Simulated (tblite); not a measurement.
**Molecular dynamics of C$_{5}$H$_{12}$O (part 2 of 2)**

Continued. System: C$_{5}$H$_{12}$O. Method: GFN2-xTB Langevin dynamics, gas phase (tblite 0.8.0). 

Geometry of the input (Å):
```
C  -2.1498  0.8236  0.3725
C  -1.5009  -0.5086  0.0171
C  -0.0381  -0.5909  0.4568
C  0.9042  0.2039  -0.4578
C  2.3349  0.1766  0.0837
O  0.8544  -0.2728  -1.7860
H  -2.1026  0.9979  1.4458
H  -1.6500  1.6460  -0.1324
H  -3.1946  0.8258  0.0705
H  -2.0605  -1.3151  0.4968
H  -1.5503  -0.6604  -1.0630
H  0.2815  -1.6379  0.4483
H  0.0621  -0.2200  1.4782
H  0.5657  1.2419  -0.5291
H  2.6789  -0.8513  0.1936
H  3.0006  0.6937  -0.6032
H  2.3826  0.6648  1.0530
H  1.1468  -1.1920  -1.7883
```

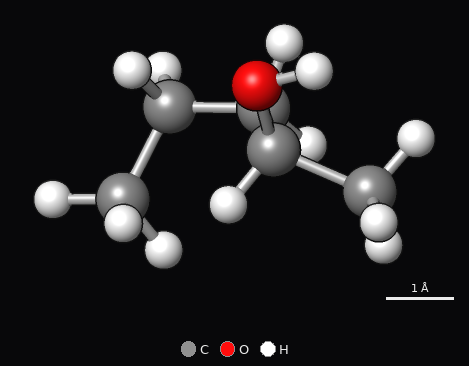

**Figure 1.** The geometry at step 4275 of the log (ball-and-stick view, seen at a tilt).

Trajectory as extended XYZ, continued:
```
18
Properties=species:S:1:pos:R:3:forces:R:3 step=2925 time_fs=4387.5 energy=-567.48944 temperature=331.2
C    -4.3550   -1.9281    2.6443   -2.2830  -0.1380  -1.8470
C    -3.1326   -2.0714    3.4095    1.7500   0.2450   0.8820
C    -2.2129   -0.8392    3.2471   -0.5040   0.6810   2.1840
C    -1.0104   -1.0230    2.3586    0.8350   1.0890  -0.8000
C    -0.4595    0.2838    1.7736   -0.8560   0.3150   0.0030
O     0.0856   -1.6349    3.0846   -2.2480  -0.5630  -0.6370
H    -5.1137   -1.3267    3.1262    0.0440   0.4340   0.2430
H    -4.1813   -1.5032    1.6568    0.1130   0.1200  -0.0690
H    -4.8606   -2.8715    2.4509    0.0740  -0.3670   0.0930
H    -3.4083   -2.2063    4.4568    0.2670  -0.1120   0.0870
H    -2.5582   -2.9258    3.0796    0.0520  -0.5330  -0.0330
H    -1.9277   -0.5721    4.3165    0.2520   0.0280  -1.2480
H    -2.7961    0.0068    2.8870   -0.0770   0.0130  -0.0870
H    -1.3710   -1.4781    1.4306    0.3250  -1.3830   0.2280
H     0.5539    0.1984    1.6331    2.7050  -0.9150  -0.3580
H    -0.7851    0.5796    0.7637   -0.7710  -0.0230   0.8210
H    -0.4696    1.0343    2.5230   -0.8130   1.1340   0.3890
H    -0.4641   -2.2801    3.5705    1.1330  -0.0260   0.1480
18
Properties=species:S:1:pos:R:3:forces:R:3 step=3150 time_fs=4725.0 energy=-567.59671 temperature=399.3
C    -4.4362   -2.3619    3.2563    1.5170   2.2850   0.5030
C    -3.6573   -1.5755    4.4241    0.1230  -2.5380  -1.4520
C    -3.0973   -0.3061    3.8769   -2.2210   0.6860  -1.5990
C    -1.8781   -0.3009    2.9509   -2.1010   0.8530   0.4880
C    -1.8125    1.0239    2.2382    1.8280   1.0410   1.7870
O    -0.7476   -0.5006    3.6571    2.5460   1.5390   0.6010
H    -5.3263   -1.7562    3.0858   -0.1370  -0.5200   0.0340
H    -3.8622   -2.3327    2.3201    0.0310   0.0680   0.3590
H    -4.6095   -3.3707    3.4716   -0.5470  -1.1300   0.5500
H    -4.3423   -1.4421    5.2243   -0.9070   0.6260   0.4800
H    -2.8681   -2.1538    4.9284    0.1060  -0.3540  -0.6420
H    -2.9736    0.3240    4.7048    0.8140   1.2010   1.0570
H    -3.9463    0.1588    3.2900    0.6880  -0.2320   0.3540
H    -1.9393   -1.0178    2.2031   -0.5550  -1.9270  -1.5800
H    -0.7583    1.1463    2.0040    0.2720   0.1760  -0.2110
H    -2.3310    1.1046    1.3389   -1.1940   0.0410  -0.9730
H    -2.0247    1.8126    2.9791   -0.2440  -0.0870  -0.6180
H    -0.7643   -1.3452    4.0371   -0.0200  -1.7280   0.8610
18
Properties=species:S:1:pos:R:3:forces:R:3 step=3375 time_fs=5062.5 energy=-567.57447 temperature=368.2
C    -4.9028   -1.6592    3.3333   -1.7910  -1.0570   2.4180
C    -4.3459   -0.9737    4.6156   -1.0220   0.2710  -1.2000
C    -3.8471    0.4671    4.4209   -0.2020  -0.3580   0.0030
C    -2.5186    0.4969    3.7205    1.2590   0.6820   1.9750
C    -2.2447    1.9205    3.3278    1.3670  -0.4300  -1.6170
O    -1.3808    0.1644    4.5548   -0.3220  -0.8760   0.0830
H    -5.7758   -1.1971    2.8751    0.4050   0.5900   0.1090
H    -4.1596   -1.8533    2.6582    1.6400  -0.2910  -1.7710
H    -5.3301   -2.6613    3.6643    0.6740   0.8850  -0.2950
H    -5.1668   -1.0385    5.2781   -1.0980   0.5930   1.0140
H    -3.6231   -1.6065    5.0966    0.8880  -0.1070  -0.2580
H    -3.7941    1.0307    5.3481    0.2330  -0.3340   0.5790
H    -4.4296    1.1491    3.8041   -0.9160  -0.6820  -0.2570
H    -2.5024   -0.1881    2.9090    0.1620  -0.4930  -0.7990
H    -1.1922    1.9835    3.1279    1.0970  -0.0010   0.2820
H    -2.5798    2.1113    2.3357   -1.3560   0.7110  -0.3720
H    -2.4266    2.6072    4.1053   -0.7780   0.7930   0.4590
H    -1.5727    0.2471    5.4998   -0.2400   0.1030  -0.3550
18
Properties=species:S:1:pos:R:3:forces:R:3 step=3600 time_fs=5400.0 energy=-567.87742 temperature=280.1
C    -5.4176   -1.3400    3.3609   -0.9630  -0.3840  -0.6110
C    -5.6181   -0.6263    4.6644   -1.3290   0.6630  -0.4020
C    -5.3318    0.8345    4.5058    0.2560   2.2870   0.2570
C    -3.8156    1.0764    4.2397   -0.2460  -0.7100  -0.2050
C    -3.3550    2.4435    4.7276    0.2670  -0.2180  -1.2500
O    -2.9733   -0.0110    4.7098   -0.3890   1.1430   0.8440
H    -6.0835   -0.8912    2.5773    1.1560  -0.3160   0.3830
H    -4.3485   -1.3552    3.2134    0.0190   0.3460  -0.8780
H    -5.7027   -2.3825    3.4457   -0.2300  -0.2420   0.0680
H    -6.6322   -0.6863    5.0494   -0.2130  -0.4730   0.0580
H    -4.9216   -1.0518    5.3271    0.5700  -0.4450   1.2420
H    -5.6819    1.4629    5.3625    0.4940  -0.7950   0.1060
H    -5.8732    1.3708    3.6880    0.2370  -0.9660   0.0880
H    -3.7358    1.0436    3.1516    0.4490  -0.2200  -0.0850
H    -2.3575    2.6036    4.2935   -0.1130   0.0660   0.6850
H    -3.9779    3.2621    4.3437   -0.0400  -0.4390   0.2290
H    -3.3912    2.3923    5.7880    0.3360   0.4740   0.8400
H    -2.8895    0.0036    5.7050   -0.2620   0.2290  -1.3680
18
Properties=species:S:1:pos:R:3:forces:R:3 step=3825 time_fs=5737.5 energy=-567.78501 temperature=390.1
C    -5.9176   -0.6672    2.6218   -0.3340   0.2660   0.3770
C    -6.2626   -0.4259    4.1092    1.9710   0.8770  -0.7150
C    -5.6381    0.8764    4.6238   -0.7300   1.0390  -0.5110
C    -4.1090    0.8783    4.7225   -1.1550  -0.3250  -0.2050
C    -3.5364    2.3068    4.8721   -0.5610  -1.1920   2.6800
O    -3.6846   -0.0469    5.6930    0.3600   0.0980  -0.1700
H    -6.7415   -0.3139    2.0072    0.3540   0.0700  -0.2500
H    -4.9384   -0.3297    2.2635   -0.4870   0.5430   0.3060
H    -5.8307   -1.7164    2.5646   -0.2950  -1.3560  -0.6240
H    -7.3206   -0.3635    4.2401   -0.4910  -0.3810   0.2100
H    -5.7494   -1.2097    4.6324   -0.3850  -0.5590   0.6890
H    -6.0807    1.0993    5.6031    0.0580   0.2770  -0.2420
H    -5.8778    1.6534    3.8573   -0.1250  -0.1580   0.8350
H    -3.8295    0.3615    3.8234    0.8470   0.3250  -0.8090
H    -2.5594    2.1170    5.2786    0.8390   0.3430  -0.2340
H    -3.5135    2.7985    3.9514   -0.0150   0.7930  -0.9770
H    -4.0411    2.9123    5.7108    0.2050  -0.8450  -1.4770
H    -3.7084    0.4237    6.5098   -0.0550   0.1850   1.1190
18
Properties=species:S:1:pos:R:3:forces:R:3 step=4050 time_fs=6075.0 energy=-567.70091 temperature=359.9
C    -6.8843   -0.5353    2.9537   -1.2870  -1.1180  -0.4630
C    -6.6362   -0.0037    4.3583    1.3640  -0.7700  -0.1310
C    -5.5301    1.0766    4.3611    1.1990  -0.9280   0.2680
C    -4.3586    0.7670    5.3339    0.1270  -0.0090   0.7360
C    -3.3145    1.9449    5.4603   -0.7290  -2.0120  -1.8380
O    -4.9080    0.2818    6.5829    1.2500   0.1840  -1.1790
H    -6.9348    0.2466    2.1886    0.1760  -0.0680   0.3800
H    -6.2320   -1.3166    2.6323    1.2280  -0.0810  -0.1150
H    -7.8448   -1.1073    2.8636    0.2090   0.8160   0.4990
H    -7.5008    0.5474    4.5686   -1.5190   0.2860   0.9600
H    -6.4112   -0.8213    5.1389   -0.4550   1.2020  -1.2880
H    -5.9464    2.0014    4.6592   -0.5070   1.0950   0.3740
H    -5.1216    1.2191    3.3668    0.1230  -0.1060  -0.1930
H    -3.7643   -0.0632    4.9686   -0.0960  -0.4110  -0.1930
H    -2.3444    1.6111    5.7251    0.6730  -0.6570   0.6880
H    -3.1832    2.3059    4.4589   -0.0680   0.2790  -0.7650
H    -3.5621    2.7586    6.0285   -1.0360   1.6550   1.6660
H    -5.4386    0.9953    6.8944   -0.6530   0.6440   0.5940
18
Properties=species:S:1:pos:R:3:forces:R:3 step=4275 time_fs=6412.5 energy=-567.69363 temperature=320.6
C    -7.4168   -0.1115    3.4141    0.8060  -0.9040   0.4120
C    -7.4779    0.7480    4.7028   -0.5400  -2.0400   0.2970
C    -6.1867    1.4497    5.0683    0.5960   0.0740  -3.5040
C    -4.9397    0.5297    5.2245    0.2750   2.0150  -2.2330
C    -3.6740    1.3882    4.8321    0.1920  -2.2330   1.1230
O    -4.9160    0.0493    6.4925    1.0170  -0.3510   1.8040
H    -6.9920    0.4161    2.5752   -0.4530   0.5840  -0.3560
H    -6.5904   -0.8559    3.6144   -1.2910   0.1570  -0.2230
H    -8.3804   -0.6349    3.1187    1.2900   0.7800   0.5990
H    -8.3689    1.3899    4.7123    0.4810   0.0510  -0.0360
H    -7.5769   -0.0079    5.5217   -0.4760   0.4790  -0.3620
H    -6.3296    1.8972    5.9791   -0.2700   1.2940   2.1500
H    -5.9875    2.2433    4.2801   -0.0330  -0.7240   0.7970
H    -4.9285   -0.3071    4.5484   -0.3480  -0.5150  -0.4830
H    -2.7647    0.7560    4.9281   -0.4390   0.1870   0.2280
H    -3.6294    1.7248    3.8330   -0.5620   0.4460  -0.8930
H    -3.6048    2.1770    5.5340    0.1550   0.9860   0.4620
H    -4.1833    0.5060    6.9395   -0.4000  -0.2870   0.2170
18
Properties=species:S:1:pos:R:3:forces:R:3 step=4500 time_fs=6750.0 energy=-567.89156 temperature=295.3
C    -8.1815   -0.1826    5.2370   -1.7190   0.5830   0.1880
C    -7.4014    1.0396    5.6886    0.7480  -0.0180  -1.0340
C    -6.4720    1.5862    4.5881    0.6170   0.9140  -0.1890
C    -5.1973    0.7817    4.2312   -0.3500  -1.0330   1.9960
C    -4.3689    1.3963    3.1481   -0.5330  -0.1810  -1.6620
O    -4.4145    0.7778    5.4715    0.2640  -0.0810  -1.0840
H    -8.7004   -0.0934    4.2741    0.3940   0.3970  -0.0100
H    -7.6159   -1.0939    5.1798    0.2400  -0.1580   0.4050
H    -9.0165   -0.2123    5.9650    0.4510  -0.7970  -0.2020
H    -8.0399    1.8743    5.9291   -0.6220   0.1190   0.0470
H    -6.9145    0.7604    6.6113    0.6600   0.0650   0.0460
H    -6.1738    2.6578    4.8268    0.0350  -1.2010   0.1310
H    -7.0276    1.7140    3.6724   -0.5450  -0.2380  -0.3830
H    -5.4263   -0.3353    3.9697    0.1480   1.7620   0.5720
H    -3.6544    0.6569    2.7937    0.4110   0.2060   0.2050
H    -4.9647    1.6362    2.2330    0.1680  -0.0310   0.7780
H    -3.8967    2.3042    3.4910    0.2080   0.1800  -0.0280
H    -3.6762    1.4077    5.3405   -0.5750  -0.4850   0.2260
18
Properties=species:S:1:pos:R:3:forces:R:3 step=4725 time_fs=7087.5 energy=-567.87837 temperature=408.2
C    -7.3551   -0.7057    6.3891    0.9630   0.1380  -0.6770
C    -6.5770    0.6368    6.1622   -0.1720  -1.6130  -0.6030
C    -6.3098    0.8723    4.6678    1.3830   1.1630   0.7910
C    -5.2439    0.0023    3.9572   -0.3640  -0.7730   1.0870
C    -4.7104    0.7806    2.7743   -0.3200   1.0750  -0.1430
O    -4.2679   -0.4697    4.8473   -0.1460  -1.5960  -0.7560
H    -8.2238   -0.8422    5.7067    0.8150   0.3080   0.3640
H    -6.6313   -1.5330    6.2537   -0.5330   0.3580  -0.1830
H    -7.7120   -0.7829    7.3935   -0.2310   0.1300   0.6080
H    -7.0948    1.4536    6.6114   -0.7960   0.6310  -0.0710
H    -5.6098    0.6560    6.6705   -0.0160  -0.5580   0.0790
H    -6.0094    1.9268    4.5959    0.3600   0.0360   0.0660
H    -7.1410    0.8324    4.0495   -2.0200  -0.3740  -0.7260
H    -5.7419   -0.9523    3.6788    0.2530   0.4720  -0.3260
H    -3.7737    0.4646    2.3239   -0.4980  -0.7760  -0.2170
H    -5.5698    0.9246    2.1067    0.6440  -0.4110  -0.3760
H    -4.4688    1.7969    3.0824    0.0330   0.2490   0.3850
H    -3.8607    0.1982    5.3483    0.6440   1.5410   0.7000
18
Properties=species:S:1:pos:R:3:forces:R:3 step=4950 time_fs=7425.0 energy=-567.72765 temperature=414.5
C    -6.9299   -1.0692    6.5201    0.2890  -1.3980   1.0870
C    -6.0754    0.1269    6.2187    2.8550  -1.3590   1.8950
C    -5.8473    0.5170    4.7947    0.3560  -0.3810  -1.2180
C    -4.7603   -0.4416    4.1021   -0.5070   2.0890   0.1510
C    -4.7303   -0.3391    2.5782   -0.3930   1.3200  -0.3780
O    -3.4602   -0.1391    4.5908   -0.4760  -1.9390   0.4490
H    -6.7486   -1.5122    7.5285    0.2780   0.7320  -0.2490
H    -7.9588   -0.7732    6.6006   -0.6000  -0.3530  -0.8780
H    -6.6403   -1.9362    5.9006   -0.8710   0.6570  -0.3250
H    -6.3885    0.9664    6.8140   -0.2370   0.3670   0.1890
H    -5.0039   -0.1855    6.6459   -1.6690   0.8850  -0.7520
H    -5.5800    1.5852    4.8777    0.4070  -0.4480  -0.8010
H    -6.7497    0.4356    4.1767    0.0010   0.0540   0.2230
H    -5.0644   -1.4427    4.3486    0.4120  -0.5270   0.4560
H    -3.7655   -0.6647    2.2010   -0.2000  -0.3680   0.0000
H    -5.5725   -0.8100    2.0953    0.0270  -0.7010   0.0410
H    -4.8491    0.7031    2.2466    0.2900   0.0780   0.3000
H    -3.3096    0.7838    4.5564    0.0380   1.2920  -0.1900
18
Properties=species:S:1:pos:R:3:forces:R:3 step=5175 time_fs=7762.5 energy=-567.57747 temperature=532.8
C    -7.9976   -0.2510    6.7736    1.9610   0.1500  -0.3570
C    -7.0710    0.7570    6.1042    1.5820  -0.5840   1.8460
C    -6.9296    0.5899    4.6116    1.0060  -0.7600  -0.1260
C    -5.9056   -0.5671    4.2201   -0.5420   0.7490   0.1910
C    -5.5280   -0.3654    2.7388    1.0210  -0.2500   0.7920
O    -4.6983   -0.4629    5.0521   -1.7550  -0.7300  -0.8120
H    -7.8240   -0.3303    7.8239   -0.4550   0.5070   0.6640
H    -8.9227    0.0270    6.4274   -2.5190   0.1960   0.0430
H    -7.7503   -1.2051    6.4047    0.1830  -1.3360  -0.6260
H    -7.4596    1.7363    6.2605   -0.2960   0.8870   0.3790
H    -6.0715    0.6973    6.6975   -1.1830   0.1730  -1.4850
H    -6.5438    1.5610    4.2888    0.1890  -0.2760  -0.5070
H    -7.9004    0.4206    4.1156    0.4090  -0.0840   0.2900
H    -6.3940   -1.5869    4.3257    0.6730   1.0950   0.4030
H    -4.9852   -1.2786    2.4427   -0.7220   0.2140  -0.5210
H    -6.3604   -0.0370    2.0760    0.8970  -0.5020   0.6170
H    -4.7087    0.3655    2.8240   -0.5610   0.4160  -0.8010
H    -4.0274   -0.0242    4.5285    0.1120   0.1350   0.0090
18
Properties=species:S:1:pos:R:3:forces:R:3 step=5400 time_fs=8100.0 energy=-567.71692 temperature=485.9
C    -8.1425   -0.5965    7.2229    1.9540  -0.4760   0.6800
C    -7.3252    0.6987    7.0786    1.0580  -1.6300  -0.2920
C    -7.2461    1.1673    5.5886   -0.6880  -1.8280   1.8510
C    -6.0970    0.5347    4.7875    0.0450   1.7410  -1.3050
C    -6.2801    1.1796    3.3359   -0.0020  -0.4090   1.1420
O    -4.8468    0.9049    5.3074    1.0510  -0.7730   0.2520
H    -7.9213   -0.9862    8.2285   -0.1610  -0.0570  -0.2390
H    -9.1867   -0.5209    7.1519   -1.1880   0.4270  -0.3990
H    -7.7465   -1.3084    6.5126   -0.2130  -0.3310  -0.1840
H    -7.8264    1.3665    7.7692    0.6340   0.6910  -0.1630
H    -6.2611    0.3802    7.3780   -1.3940   0.9680   0.0300
H    -7.1520    2.2157    5.6381    0.2710   1.2540  -0.4490
H    -8.2325    0.8906    5.2226    0.0840   0.1660  -0.6260
H    -6.0515   -0.5630    4.6887   -0.3850   0.4150   0.2980
H    -5.7286    0.7383    2.5099   -0.1010  -0.3020   0.3500
H    -7.3442    1.1379    3.2121   -0.3980  -0.1520  -0.7890
H    -6.0158    2.2256    3.3740    0.2240   0.2560   0.1470
H    -4.7675    1.7020    5.8455   -0.7910   0.0390  -0.3040
```

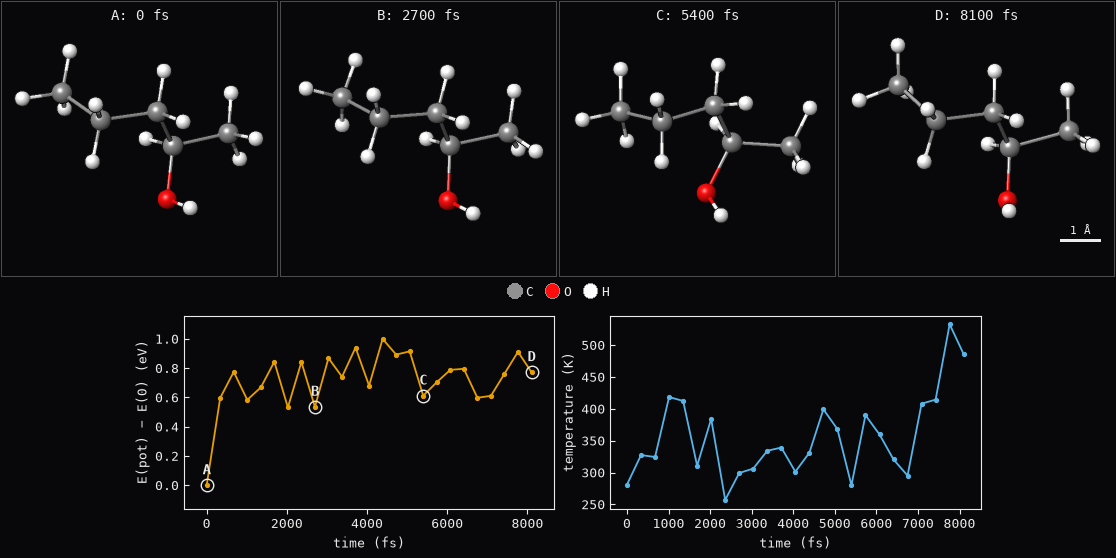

**Figure 2.** Frames of the molecular dynamics (ball-and-stick, seen at a tilt) above the curves, on which the letters mark them. The trajectory kept here has 25 frames over 8100 fs. The temperature starts at 281 K, ranges from 257 to 533 K and averages 376 K over the second half. The potential energy ends 0.773 eV above its first value. After an unweighted best fit of the last frame on the first, the root-mean-square displacement is 1.08 Å, and H8 has moved furthest (1.88 Å).

Key numbers:

```csv
quantity,value
outcome,finished
mean temperature over the second half,376 K
trajectory,"25 frames kept, 8100 fs"
wall time,31 s
peak memory,0.45 GiB
```

Hardware used: one thread of AMD EPYC 7B13. The host was shared with other jobs.
